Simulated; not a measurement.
```csv
atom,x (Å),y (Å),z (Å)
C,-1.3723,3.2052,1.2101
C,-0.1471,2.8281,0.7822
Li,-1.9551,1.7774,-0.0178
P,-2.9338,3.3949,1.4965
H,0.3733,3.4135,0.0280
H,0.4767,2.1892,1.4026
```

Geometry: PBE0-D4/def2-TZVP.

Level of theory: isolated molecule in a Gaussian basis; Kohn-Sham density functional theory, functional PBE0.

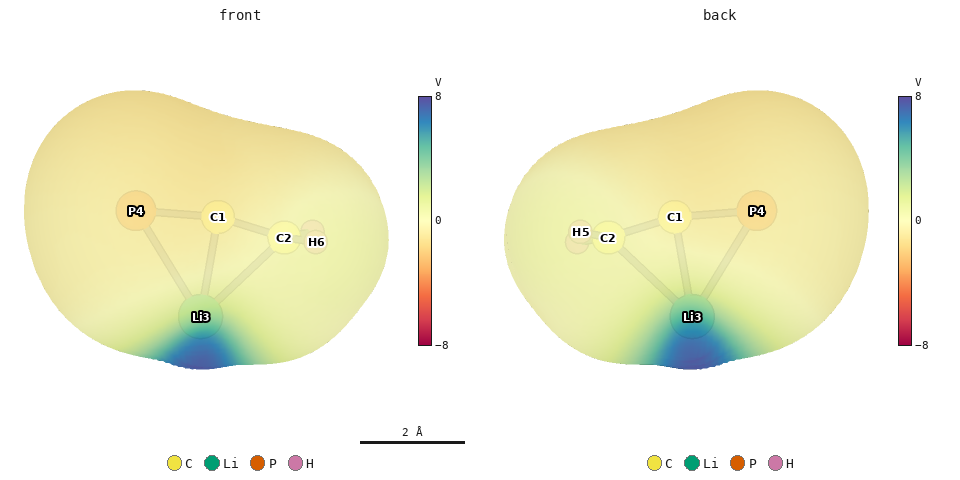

C2H2LiP. The electrostatic potential painted on the density surface at 0.001 e/bohr³, seen from the front and from behind; red is negative and blue positive.

Which sites attract a positive test charge, and which a negative one?

A positive charge is drawn to the negative regions and a negative charge to the positive ones. The most negative region (about −1.2 V) lies over C1 and P4, the most positive (about +7.5 V) over Li3.

What dipole moment does the calculation give?

Its dipole moment is 5.02 D.

Run time: the run behind this (6 atoms in its input) took 2.8 s of wall time on 2 threads of Arm Neoverse V1. The host was shared, and the program was a development build.
